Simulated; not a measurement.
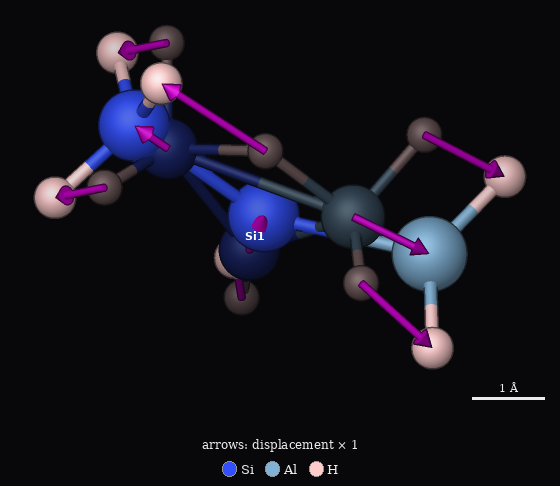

A relaxation of AlSi$_{2}$H$_{6}$ (charge +1). The starting structure is drawn faded, the final one solid; purple arrows show the displacements, at their true length. The two geometries are superimposed by the best rigid fit.

Style: ball-and-stick. Shown from a free direction.

These are results of RKS PBE-D4/def2-SVP, not measurements.

Input file:
```yaml
crystal:
  periodic: [false, false, false]
  atoms:
    - {symbol: Si, position_ang: [0.235771, 1.464861, 0.950097]}
    - {symbol: Al, position_ang: [-0.885160, 0.487676, -0.985020]}
    - {symbol: Si, position_ang: [0.820124, -0.893592, 0.721379]}
    - {symbol: H, position_ang: [-2.295070, -0.076891, -0.923207]}
    - {symbol: H, position_ang: [-0.306333, 0.557051, -2.388781]}
    - {symbol: H, position_ang: [0.424861, 2.645195, 1.716554]}
    - {symbol: H, position_ang: [2.030685, -1.354638, 0.001612]}
    - {symbol: H, position_ang: [-0.160426, -0.986524, -0.638285]}
    - {symbol: H, position_ang: [0.096307, -1.970215, 1.437591]}
basis:
  gaussian: {orbitals: def2-SVP}
total_charge: 1
hamiltonian: {xc: pbe, dispersion: d4}
relax: {f_tol: 0.03, max_steps: 250}
```

Run as
```bash
dft run in.yaml --threads 2 --pin off --events-out ev --progress --plain --max-ram 4352MiB
```

Question: Which element moves most?

Answer: Hydrogen: up to 1.83 Å, against 1.20 Å for aluminium.

Question: What did the optimiser do to the structure, and how much energy did it gain?

Answer: The energy falls by 126.4 kJ/mol in 19 accepted moves (21 points after the start). Largest force component: 2.1 eV/Å at the start, 0.0063 eV/Å at the end. The line search rejected the trial steps at points 18, 20 of the run, counted from 0. The forces were under the threshold at step 7 (counted from 0), but the run went on from there. H8 moves most after the best rigid fit: 1.83 Å. By element the largest moves are H 1.83 Å, Al 1.20 Å, Si 1.11 Å. Among the contacts that change: Al2–H8 1.679 → 4.653 Å, Al2–Si3 2.780 → 4.510 Å, Si3–H8 1.679 → 1.494 Å, Si1–H6 1.420 → 1.513 Å. Bonds break: Al2–H8 (1.68 → 4.65 Å). Among the angles between lasting bonds that change: Al2–Si1–Si3 69.4° → 134.6°, Si3–Si1–H6 145.3° → 108.7°, Al2–Si1–H6 145.3° → 116.7°.

Cost: a run of the calculation behind this (9 atoms in its input) took 51 s of wall time on 2 threads of Intel Xeon Platinum 8259CL. The host was shared, and the program was a development build.
